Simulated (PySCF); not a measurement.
**C₅H₇FN₂S: runs on many settings**

Aim: see how C₅H₇FN₂S (`Cn1cc(SCF)cn1`) answers to the choice of functional, basis, grid and SCF options.

Computed with PySCF 2.14.0, with density-fitted response routines of our own, on a single molecule, in the gas phase or a continuum. Atoms are numbered from 0 throughout.

### Step 1. The starting structure

16 atoms, charge 0, multiplicity 1; geometry from: GFN2-xTB.

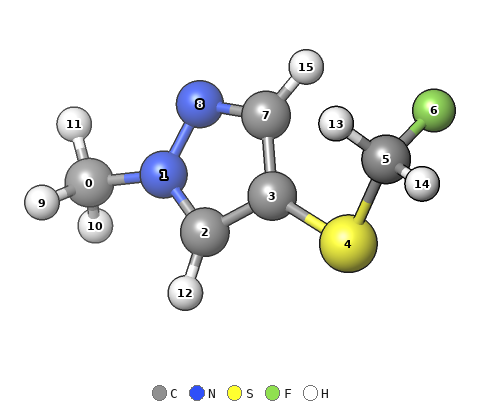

The starting geometry (carbon grey, nitrogen blue, sulfur yellow, fluorine green, hydrogen white), atoms numbered.

### Step 2. Shielding tensors: PBE0/pcSseg-1

What the job is given:

```
{"job": {"kind": "nmr", "xc": "PBE0", "basis": "pcSseg-1"}, "charge": 0, "multiplicity": 1}
C      3.012226     0.213136     0.225290
N      1.593328     0.007742     0.253370
C      0.729952     0.098719    -0.776478
C     -0.520842    -0.187358    -0.264778
S     -2.024521    -0.238558    -1.177812
C     -3.209525     0.113384     0.149592
F     -3.446144    -0.968468     0.942460
C     -0.300452    -0.442673     1.098873
N      0.978782    -0.310158     1.384590
H      3.248546     1.234056    -0.081056
H      3.487473    -0.484251    -0.467058
H      3.389506     0.040006     1.230762
H      1.035829     0.342033    -1.772641
H     -2.824395     0.915142     0.784448
H     -4.151956     0.389748    -0.329018
H     -1.005405    -0.713556     1.857977
```

Level: GIAO PBE0/pcSseg-1 NMR shielding, non-relativistic, gas phase.

Command:

```sh
> OMP_NUM_THREADS=1 python probes_run.py task.json out
```

This one command runs all jobs of the session in turn.

The program printed:

```text
coarse grid: 14608 points
cycle   1  E = -801.4779761762  dE =  1.628e+00  |g| = 5.655e-01  |ddm| = 3.882e+00
cycle   2  E = -801.4157706764  dE =  6.221e-02  |g| = 8.421e-01  |ddm| = 1.067e+00
cycle   3  E = -801.5391738504  dE = -1.234e-01  |g| = 9.167e-02  |ddm| = 5.996e-01
cycle   4  E = -801.5403103750  dE = -1.137e-03  |g| = 5.946e-02  |ddm| = 1.261e-01
cycle   5  E = -801.5410999380  dE = -7.896e-04  |g| = 1.273e-02  |ddm| = 5.807e-02
cycle   6  E = -801.5411316580  dE = -3.172e-05  |g| = 3.732e-03  |ddm| = 1.295e-02
cycle   7  E = -801.5411340211  dE = -2.363e-06  |g| = 1.761e-03  |ddm| = 4.574e-03
final grid: 138984 points
cycle   8  E = -801.6003621177  dE = -4.219e-05  |g| = 8.803e-03  |ddm| = 3.807e-02
cycle   9  E = -801.6003533750  dE =  8.743e-06  |g| = 1.081e-02  |ddm| = 1.871e-02
cycle  10  E = -801.6003804603  dE = -2.709e-05  |g| = 1.343e-03  |ddm| = 1.079e-02
cycle  11  E = -801.6003807988  dE = -3.385e-07  |g| = 3.952e-04  |ddm| = 1.398e-03
cycle  12  E = -801.6003808304  dE = -3.156e-08  |g| = 1.267e-04  |ddm| = 4.962e-04
cycle  13  E = -801.6003808339  dE = -3.524e-09  |g| = 3.038e-05  |ddm| = 1.360e-04
cycle  14  E = -801.6003808341  dE = -2.069e-10  |g| = 9.826e-06  |ddm| = 3.834e-05
converged SCF energy = -801.6003808341

GIAO shielding tensors (ppm)
atom      isotropic    diamagn.    paramagn.     s11        s22        s33       span
  0 C      147.106     242.892     -95.786    121.692    130.296    189.330     67.638
  1 N       41.891     335.872    -293.980    -80.408     74.628    131.455    211.863
  2 C       57.737     251.686    -193.949    -15.395     56.684    131.921    147.316
  3 C       63.243     265.225    -201.981      1.374     53.450    134.906    133.532
  4 S      456.538    1055.272    -598.734    292.691    439.853    637.070    344.378
  5 C       91.354     245.532    -154.179     45.788     91.110    137.162     91.374
  6 F      383.689     474.963     -91.274    327.842    360.385    462.841    134.999
  7 C       47.957     250.077    -202.120    -35.734     51.566    128.039    163.773
  8 N      -88.175     324.799    -412.973   -315.476    -91.693    142.645    458.121
  9 H       27.810      27.846      -0.036     23.445     26.012     33.972     10.526
 10 H       27.811      27.511       0.299     23.336     26.065     34.031     10.694
 11 H       27.433      27.947      -0.514     22.757     26.891     32.652      9.895
 12 H       24.463      33.340      -8.877     21.233     24.326     27.829      6.595
 13 H       25.880      29.981      -4.101     20.837     26.927     29.876      9.039
 14 H       25.736      27.050      -1.313     19.691     26.591     30.927     11.236
 15 H       24.196      32.224      -8.028     20.206     24.172     28.210      8.004
```

It took 42 s on 1 thread of Arm Neoverse V1, shared host; peak memory 0.83 GiB.

The references, computed at this level on geometries of the same kind, shield at (ppm): 1H TMS 31.72, 13C TMS 186.9, 19F CFCl3 170.9, 15N NH3 267.7, 33S CS2 504. Their shielding less the atom's gives the shift. The references are single molecules in the gas phase, so shifts against H2O, NH3, PH3, H3PO4 or CFCl3 are not on the usual liquid scales and can be off by tens of ppm. Atoms listed in one row are averaged.

```csv
atoms,environment,σ (ppm),δ (ppm),δ scaled to CDCl3
C7,aromatic CH next to a ring nitrogen,48.0,139.0,133.7
C2,aromatic CH next to a ring nitrogen,57.7,129.2,124.2
C3,aromatic carbon bearing sulfur,63.2,123.7,114.4
C5,sp3 CH2 bonded to F and S,91.4,95.6,87.0
C0,methyl carbon bonded to N,147.1,39.8,36.9
H15,hydrogen on an aromatic CH next to a ring nitrogen,24.20,7.52,7.20
H12,hydrogen on an aromatic CH next to a ring nitrogen,24.46,7.25,6.94
"H13, H14",hydrogen on an sp3 CH2 bonded to F and S,25.81,5.91,5.68
"H9, H10, H11",hydrogen on a methyl carbon bonded to N,27.68,4.03,3.91
N8,pyridine-type nitrogen of an azole,-88.2,355.9,–
N1,pyrrole-type ring nitrogen,41.9,225.8,–
S4,sulfide sulfur,457,47,–
F6,fluorine on an sp3 carbon,383.7,-212.7,–
```

The scaled column applies a straight-line fit of computed shieldings to shifts measured in CDCl3, with any fitted terms for Cl, Br or S neighbours; 19F shifts take a fit of their own (root-mean-square error 0.16 ppm for H, 1.9 ppm for C).

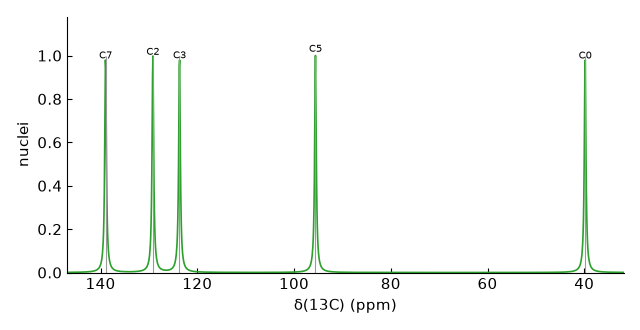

13C lines at the computed shifts, without couplings. Lines are broadened to a width of 0.40 ppm (Lorentzian).

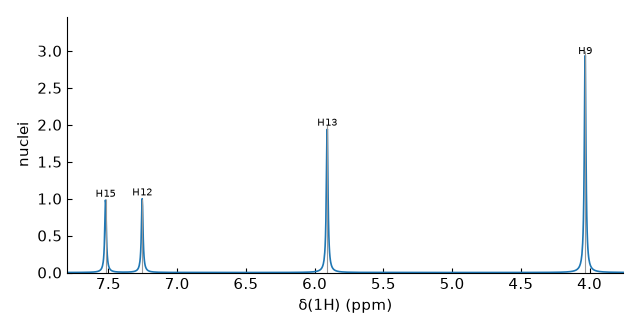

1H lines at the computed shifts, without couplings. Lines are broadened to a width of 0.01 ppm (Lorentzian).

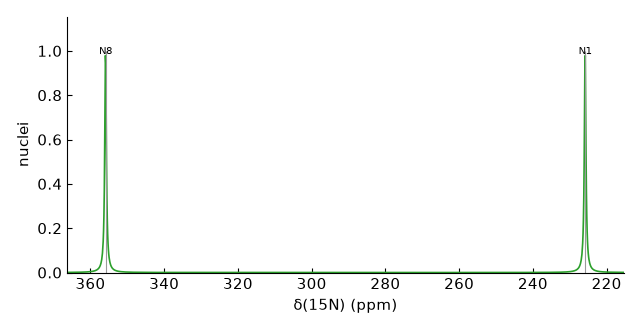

15N lines at the computed shifts, without couplings. Lines are broadened to a width of 0.52 ppm (Lorentzian).

Charges from the same density, by scheme (e):

```csv
atoms,Mulliken,IAO,Hirshfeld,ESP fit
C0,-0.03,-0.31,-0.05,-0.35
N1,-0.44,0.05,0.05,0.51
C2,0.32,-0.13,-0.04,-0.35
C3,-0.53,-0.21,-0.07,-0.10
S4,0.11,0.15,0.01,-0.09
C5,0.04,-0.06,0.02,-0.23
F6,-0.31,-0.31,-0.11,-0.15
C7,0.21,-0.09,-0.04,0.19
N8,-0.23,-0.25,-0.14,-0.59
```

IAO charges:

C0 -0.31; N1 0.05; C2 -0.13; C3 -0.21; S4 0.15; C5 -0.06; F6 -0.31; C7 -0.09; N8 -0.25; H9 0.16; H10 0.16; H11 0.18; H12 0.17; H13 0.15; H14 0.16; H15 0.17

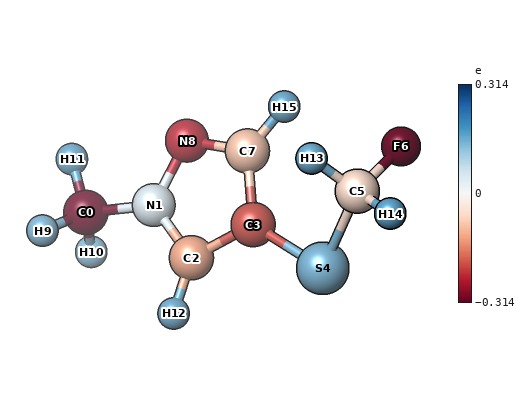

IAO charges, as colours on the atoms.

Mayer bond orders: C0–N1 0.90, N1–C2 1.12, C2–C3 1.41, C3–S4 1.00, S4–C5 1.04, C5–F6 0.88, C3–C7 1.30, C7–N8 1.52, N8–N1 1.22.

Ring of atoms N1, C2, C3, C7, N8: NICS(0) -13.2, NICS(1) -11.5, NICS(1)zz -29.0 ppm (means of both faces).

### Step 3. Ultraviolet spectrum: PBE0/def2-SVPD

Settings changed since step 2:

```diff
@@ -1,2 +1,2 @@
-{"job": {"kind": "nmr", "xc": "PBE0", "basis": "pcSseg-1"}, "charge": 0, "multiplicity": 1}
+{"job": {"kind": "uv", "xc": "PBE0", "basis": "def2-SVPD", "nstates": 6, "ntriplets": 2}, "charge": 0, "multiplicity": 1}
 C      3.012226     0.213136     0.225290
```

Level: TDDFT PBE0/def2-SVPD, vertical, gas phase, core orbitals frozen in the response.

The program printed:

```text
coarse grid: 14608 points
cycle   1  E = -801.1272971292  dE =  1.546e+00  |g| = 5.261e-01  |ddm| = 7.420e+00
cycle   2  E = -801.0630256245  dE =  6.427e-02  |g| = 8.032e-01  |ddm| = 1.907e+00
cycle   3  E = -801.1843166719  dE = -1.213e-01  |g| = 8.882e-02  |ddm| = 1.072e+00
cycle   4  E = -801.1854860362  dE = -1.169e-03  |g| = 5.508e-02  |ddm| = 2.575e-01
cycle   5  E = -801.1861934102  dE = -7.074e-04  |g| = 1.320e-02  |ddm| = 1.183e-01
cycle   6  E = -801.1862289176  dE = -3.551e-05  |g| = 3.929e-03  |ddm| = 3.354e-02
cycle   7  E = -801.1862318357  dE = -2.918e-06  |g| = 1.602e-03  |ddm| = 1.052e-02
final grid: 138984 points
cycle   8  E = -801.2721502592  dE = -4.087e-05  |g| = 8.615e-03  |ddm| = 1.312e-01
cycle   9  E = -801.2721404243  dE =  9.835e-06  |g| = 1.074e-02  |ddm| = 3.785e-02
cycle  10  E = -801.2721686755  dE = -2.825e-05  |g| = 1.286e-03  |ddm| = 1.970e-02
cycle  11  E = -801.2721689968  dE = -3.212e-07  |g| = 3.922e-04  |ddm| = 2.595e-03
cycle  12  E = -801.2721690286  dE = -3.187e-08  |g| = 1.211e-04  |ddm| = 1.075e-03
cycle  13  E = -801.2721690320  dE = -3.353e-09  |g| = 3.651e-05  |ddm| = 3.285e-04
cycle  14  E = -801.2721690323  dE = -3.015e-10  |g| = 1.434e-05  |ddm| = 1.185e-04
converged SCF energy = -801.2721690323

Static polarisability (au): isotropic 95.075, principal 65.137 89.908 130.181

Singlet excitations
state   eV       nm        f      main configurations
  1   5.3379    232.3   0.02210   H->L+1 0.90
  2   5.5466    223.5   0.10320   H->L 0.93
  3   6.0119    206.2   0.00770   H->L+2 0.89
  4   6.2654    197.9   0.04188   H->L+3 0.82
  5   6.3948    193.9   0.03386   H->L+4 0.81, H-1->L 0.09
  6   6.6296    187.0   0.01572   H->L+5 0.85

Triplet excitations (Tamm-Dancoff, eV): 4.3682 4.8832
```

Run time: 83 s. Hardware: 1 thread of Arm Neoverse V1, shared host; peak memory 0.99 GiB.

The orbitals next to the gap, with their largest atomic shares:

```csv
orbital,eV,atoms
HOMO−3,-8.70,"S4 29 %, C3 20 %, N8 19 %"
HOMO−2,-8.26,"N8 46 %, S4 15 %, C7 10 %"
HOMO−1,-7.52,"C7 24 %, N8 23 %, N1 20 %"
HOMO,-6.36,"S4 40 %, C3 17 %, C2 10 %"
LUMO,0.07,"C2 21 %, N1 18 %, N8 18 %"
LUMO+1,0.37,"S4 53 %, C5 12 %, C3 6 %"
LUMO+2,0.63,"C0 26 %, S4 12 %, C2 10 %"
```

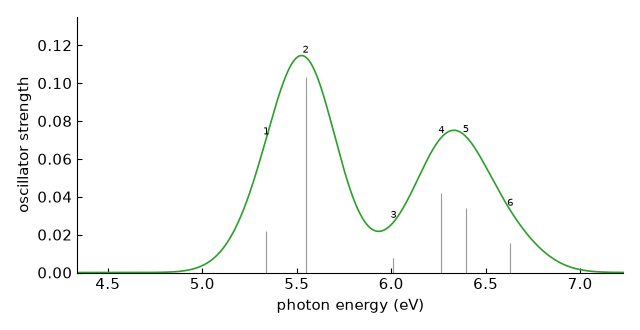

Absorption spectrum from the 6 singlet states computed; above the last one it falls off for lack of states. Lines are broadened to a width of 0.40 eV (Gaussian).

Further results of this job:

```csv
property,computed
dipole moment (D),3.11
polarisability (Å³),14.09
HOMO–LUMO gap (eV),6.43
−ε(HOMO) (eV),6.36
```

### Step 4. Indirect couplings: X3LYP/6-31G

Settings changed since step 3:

```diff
@@ -1,2 +1,2 @@
-{"job": {"kind": "uv", "xc": "PBE0", "basis": "def2-SVPD", "nstates": 6, "ntriplets": 2}, "charge": 0, "multiplicity": 1}
+{"job": {"kind": "j", "xc": "X3LYP", "basis": "6-31G", "scf": {"max_cycle": 71}}, "charge": 0, "multiplicity": 1}
 C      3.012226     0.213136     0.225290
```

Method: X3LYP/6-31G indirect spin-spin coupling, non-relativistic, gas phase.

The program printed:

```text
final grid: 138984 points
cycle   1  E = -801.7869575500  dE =  1.745e+00  |g| = 5.914e-01  |ddm| = 4.284e+00
cycle   2  E = -801.6992131012  dE =  8.774e-02  |g| = 9.410e-01  |ddm| = 1.514e+00
cycle   3  E = -801.8618066908  dE = -1.626e-01  |g| = 7.332e-02  |ddm| = 8.081e-01
cycle   4  E = -801.8626883361  dE = -8.816e-04  |g| = 4.744e-02  |ddm| = 1.394e-01
cycle   5  E = -801.8632319665  dE = -5.436e-04  |g| = 1.367e-02  |ddm| = 6.835e-02
cycle   6  E = -801.8632773539  dE = -4.539e-05  |g| = 2.155e-03  |ddm| = 1.620e-02
cycle   7  E = -801.8632782089  dE = -8.550e-07  |g| = 1.009e-03  |ddm| = 3.032e-03
cycle   8  E = -801.8632784286  dE = -2.196e-07  |g| = 3.560e-04  |ddm| = 1.424e-03
cycle   9  E = -801.8632784585  dE = -2.994e-08  |g| = 1.096e-04  |ddm| = 4.811e-04
cycle  10  E = -801.8632784610  dE = -2.534e-09  |g| = 4.247e-05  |ddm| = 1.833e-04
cycle  11  E = -801.8632784615  dE = -4.782e-10  |g| = 7.205e-06  |ddm| = 5.088e-05
converged SCF energy = -801.8632784615

Indirect spin-spin couplings (Hz)
  i      j    bonds     total        FC       PSO       DSO        SD
  0 C    6 F    6     -0.192    -0.110     0.074    -0.155    -0.001
  0 C    9 H    1    154.225   152.688     0.719     0.818         -
  0 C   10 H    1    154.149   152.612     0.718     0.818         -
  0 C   11 H    1    157.669   156.257     0.586     0.826         -
  0 C   12 H    3      1.121     1.167    -0.014    -0.032         -
  0 C   15 H    4     -0.174     0.102     0.128    -0.404         -
  1 N    6 F    5     -0.212    -0.174    -0.141     0.063     0.040
  1 N    9 H    2      1.474     1.561    -0.075    -0.012         -
  1 N   10 H    2      1.405     1.493    -0.075    -0.013         -
  1 N   11 H    2      2.897     2.995    -0.069    -0.029         -
  1 N   12 H    2     -2.560    -3.149     0.514     0.075         -
  1 N   14 H    5     -0.174    -0.264    -0.016     0.106         -
  1 N   15 H    3     -7.913    -8.144     0.008     0.222         -
  2 C    6 F    4      2.900     3.205    -0.050    -0.193    -0.062
  2 C    9 H    3      1.197     1.377    -0.144    -0.036         -
  2 C   10 H    3      1.381     1.558    -0.152    -0.025         -
  2 C   11 H    3      5.559     5.992     0.082    -0.515         -
  2 C   12 H    1    186.017   184.354     0.418     1.244         -
  2 C   13 H    4     -0.244    -0.214     0.037    -0.068         -
  2 C   14 H    4      0.970     1.150     0.111    -0.292         -
  2 C   15 H    3      3.268     3.803    -0.007    -0.528         -
  3 C    6 F    3     -4.286    -4.221    -0.009     0.091    -0.147
  3 C   11 H    4      0.536     0.799     0.069    -0.332         -
  3 C   12 H    2      0.875     1.924    -0.805    -0.244         -
  3 C   13 H    3      4.721     4.471    -0.132     0.383         -
  3 C   14 H    3      8.857     9.168     0.039    -0.350         -
  3 C   15 H    2      4.125     4.961    -0.671    -0.165         -
  4 S    6 F    2     35.611    13.747    13.014    -0.005     8.856
  4 S   12 H    3     -0.038    -0.055     0.014     0.003         -
  4 S   13 H    2     -0.150     0.319    -0.453    -0.016         -
  4 S   14 H    2      8.123     8.495    -0.358    -0.013         -
  4 S   15 H    3     -0.086     0.033    -0.105    -0.015         -
  5 C    6 F    1   -276.440  -299.578     9.035     1.053    13.051
  5 C   12 H    4     -0.451    -0.281     0.072    -0.243         -
  5 C   13 H    1    179.538   178.281     0.014     1.244         -
  5 C   14 H    1    174.355   173.070     0.096     1.189         -
  6 F    7 C    4      3.082     2.955     0.070     0.240    -0.184
  6 F    8 N    5     -0.903    -0.978     0.043     0.038    -0.005
  6 F   10 H    7     -0.307     0.019     0.216    -0.531    -0.011
  6 F   11 H    7     -0.252     0.052     0.180    -0.477    -0.007
  6 F   12 H    5     -1.039    -0.543     0.488    -0.963    -0.022
  6 F   13 H    2     63.868    61.247     6.315    -0.570    -3.125
  6 F   14 H    2     60.386    57.513     6.716    -0.721    -3.123
  6 F   15 H    5      2.907     2.797    -1.916     1.678     0.348
  7 C    9 H    4      0.632     0.898     0.094    -0.360         -
  7 C   10 H    4      0.455     0.718     0.097    -0.360         -
  7 C   11 H    4     -0.403    -0.206     0.130    -0.327         -
  7 C   12 H    3      6.168     6.699     0.009    -0.540         -
  7 C   13 H    4      0.275    -0.036    -0.125     0.435         -
  7 C   14 H    4     -0.464    -0.258     0.045    -0.252         -
  7 C   15 H    1    195.312   193.812     0.209     1.291         -
  8 N    9 H    3     -1.250    -1.468     0.077     0.140         -
  8 N   10 H    3     -1.440    -1.663     0.078     0.145         -
  8 N   11 H    3     -2.149    -2.201     0.157    -0.105         -
  8 N   12 H    3      1.374     0.829     0.291     0.254         -
  8 N   15 H    2    -10.937   -11.994     0.961     0.097         -
  9 H   10 H    2    -17.422   -16.159     1.100    -2.362         -
  9 H   11 H    2    -19.762   -18.341     0.961    -2.382         -
  9 H   12 H    4     -0.210    -0.377    -0.201     0.368         -
  9 H   13 H    7     -0.168    -0.018     0.083    -0.233         -
  9 H   14 H    7     -0.399     0.025     0.205    -0.629         -
  9 H   15 H    5     -1.164    -0.263     0.483    -1.383         -
 10 H   11 H    2    -19.832   -18.403     0.956    -2.385         -
 10 H   12 H    4     -0.154    -0.362    -0.230     0.438         -
 10 H   13 H    7     -0.400    -0.019     0.246    -0.627         -
 10 H   14 H    7     -0.445     0.057     0.252    -0.754         -
 10 H   15 H    5     -1.062    -0.163     0.482    -1.381         -
 11 H   12 H    4     -0.957     0.186     0.657    -1.801         -
 11 H   13 H    7     -0.243    -0.001     0.164    -0.406         -
 11 H   14 H    7     -0.475     0.032     0.266    -0.773         -
 11 H   15 H    5     -0.471     0.203     0.355    -1.029         -
 12 H   13 H    5     -0.475     0.002     0.245    -0.722         -
 12 H   14 H    5     -0.770    -0.050     0.289    -1.009         -
 12 H   15 H    4     -1.222     0.268     0.701    -2.192         -
 13 H   14 H    2    -13.245   -12.288     0.903    -1.860         -
 13 H   15 H    5      1.299     0.083    -0.622     1.838         -
 14 H   15 H    5     -0.808    -0.033     0.342    -1.117         -
```

Run time: 28 s. Hardware: 1 thread of Arm Neoverse V1, shared host; peak memory 0.71 GiB.

The cap on cycles was not reached: the SCF converged in 11 cycles.

This basis has no tight s functions, so the Fermi-contact terms are rough.

Beyond four bonds or across contacts, the largest of 1 Hz or more: F6–H15 2.9 Hz, H13–H15 1.3 Hz, H9–H15 -1.2 Hz, H10–H15 -1.1 Hz.

A choice of the couplings up to four bonds, sorted by the number of bonds, with means over like pairs; isotopes 13C, 19F, 1H, 15N, 33S:

```csv
pair,bonds,J (Hz),Fermi contact (Hz),dihedral (°)
C5–F6,1,-276.4,-299.6,–
C7–H15,1,195.3,193.8,–
C2–H12,1,186.0,184.4,–
C5–H13,1,176.9,175.7,–
C0–H9,1,155.3,153.9,–
F6–H13,2,62.1,59.4,–
S4–F6,2,35.6,13.7,–
H9–H10,2,-19.0,-17.6,–
H13–H14,2,-13.2,-12.3,–
N8–H15,2,-10.9,-12.0,–
C3–H15,2,4.1,5.0,–
S4–H13,2,4.0,4.4,–
N1–H12,2,-2.6,-3.1,–
N1–H9,2,1.9,2.0,–
N1–H15,3,-7.9,-8.1,179
C3–H13,3,6.8,6.8,–
C7–H12,3,6.2,6.7,179
C3–F6,3,-4.3,-4.2,-77
C2–H15,3,3.3,3.8,-179
C2–H9,3,2.7,3.0,–
N8–H9,3,-1.6,-1.8,–
N8–H12,3,1.4,0.8,-180
C0–H12,3,1.1,1.2,0
F6–C7,4,3.1,3.0,–
C2–F6,4,2.9,3.2,–
H12–H15,4,-1.2,0.3,–
```

Means hide unlike values in this fixed geometry: S4–H13 from -0.1 to 8.1 Hz; C3–H13 from 4.7 to 8.9 Hz; C2–H9 from 1.2 to 5.6 Hz. They hold only if the pairs exchange fast.

The spin-dipole term was solved for some atoms only; pairs without it lack that part.

The response was solved for the nuclei of F, H alone, so couplings that need other nuclei can be missing.

Quadrupole couplings from the field gradients of the same density:

```csv
atom,isotope,eQq/h (MHz),η
S4,33S,44.3,0.63
N8,14N,-4.599,0.69
N1,14N,-3.502,0.31
```

Shifts (PBE0/pcSseg-1, unscaled) and these couplings together give the proton spectrum at 300 MHz below.

1H NMR δ 7.52 (dd, J = 2.9, 1.2 Hz, 1H), 7.25 (dd, J = 1.2, 1.0 Hz, 1H), 5.91 (d, J = 62.1 Hz, 2H), 4.03 (s, 3H). The letters are first-order; like nuclei with unlike couplings give more lines.

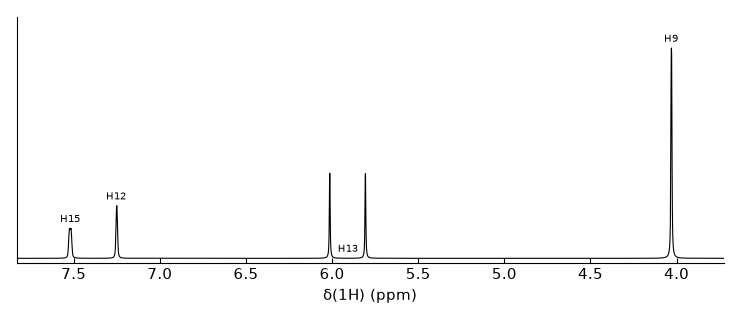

Simulated proton spectrum at 300 MHz, by exact diagonalisation of each spin system; lines 1.2 Hz wide, exchangeable protons uncoupled.

### Step 5. Ultraviolet spectrum: PBE0/ANO-RCC-VDZP

Settings changed since step 4:

```diff
@@ -1,2 +1,2 @@
-{"job": {"kind": "j", "xc": "X3LYP", "basis": "6-31G", "scf": {"max_cycle": 71}}, "charge": 0, "multiplicity": 1}
+{"job": {"kind": "uv", "xc": "PBE0", "basis": "ANO-RCC-VDZP", "nstates": 1, "ntriplets": 2, "tda": true}, "charge": 0, "multiplicity": 1}
 C      3.012226     0.213136     0.225290
```

Level: TDA PBE0/ANO-RCC-VDZP, vertical, gas phase, core orbitals frozen in the response.

The program printed:

```text
coarse grid: 14608 points
cycle   1  E = -801.4620706377  dE =  1.652e+00  |g| = 5.490e-01  |ddm| = 5.850e+00
cycle   2  E = -801.3881940049  dE =  7.388e-02  |g| = 8.509e-01  |ddm| = 1.198e+00
cycle   3  E = -801.5252326065  dE = -1.370e-01  |g| = 9.008e-02  |ddm| = 7.313e-01
cycle   4  E = -801.5265145930  dE = -1.282e-03  |g| = 5.320e-02  |ddm| = 1.424e-01
cycle   5  E = -801.5271641461  dE = -6.496e-04  |g| = 1.501e-02  |ddm| = 6.659e-02
cycle   6  E = -801.5272123507  dE = -4.820e-05  |g| = 3.980e-03  |ddm| = 1.652e-02
cycle   7  E = -801.5272153535  dE = -3.003e-06  |g| = 1.621e-03  |ddm| = 5.041e-03
final grid: 138984 points
cycle   8  E = -801.5244411057  dE = -4.248e-05  |g| = 8.392e-03  |ddm| = 4.143e-02
cycle   9  E = -801.5244323183  dE =  8.787e-06  |g| = 1.024e-02  |ddm| = 1.972e-02
cycle  10  E = -801.5244597406  dE = -2.742e-05  |g| = 1.225e-03  |ddm| = 1.148e-02
cycle  11  E = -801.5244600318  dE = -2.912e-07  |g| = 4.222e-04  |ddm| = 1.492e-03
cycle  12  E = -801.5244600684  dE = -3.663e-08  |g| = 1.130e-04  |ddm| = 5.080e-04
cycle  13  E = -801.5244600714  dE = -3.023e-09  |g| = 3.542e-05  |ddm| = 1.456e-04
cycle  14  E = -801.5244600717  dE = -2.849e-10  |g| = 1.337e-05  |ddm| = 4.848e-05
converged SCF energy = -801.5244600717

Static polarisability (au): isotropic 85.190, principal 52.641 81.388 121.541

Singlet excitations
state   eV       nm        f      main configurations
  1   5.2682    235.3   0.02798   H->L 0.43, H->L+2 0.39

Triplet excitations (Tamm-Dancoff, eV): 4.4114 4.8379
```

Wall time 35 s (1 thread of Arm Neoverse V1, shared host); peak memory 0.83 GiB.

This run: HOMO -6.24 eV, LUMO 0.26 eV; lowest singlet 5.27 eV.

[end of part 1 of 2]
